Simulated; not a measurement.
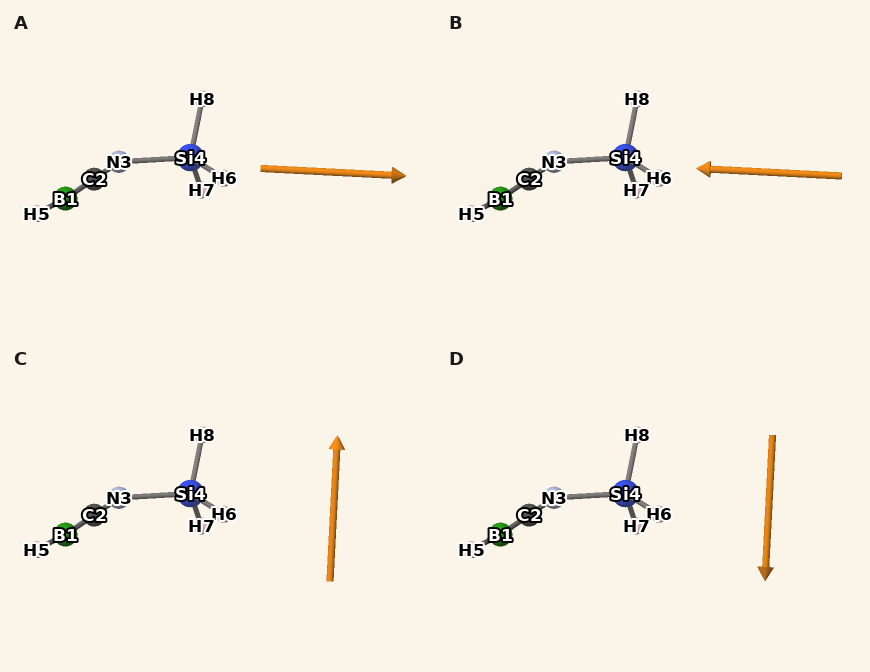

The same molecule four times, each with an arrow. Computed geometry: PBE-D4/def2-SVP optimisation. No frequency run is at hand to confirm it as a minimum. Properties computed with RKS PBE-D4/def2-SVP.

Which arrow points along the dipole moment, from the negative to the positive end?

Answer. A. The dipole moment is 1.12 D; it points from the side of H5 to the side of H6 (the outermost atoms at the two ends).

Cost: the run behind this (8 atoms in its input) took 17 s of wall time on 2 threads of Arm Neoverse V1. The host was shared, so the time is rough. The program was a development build.
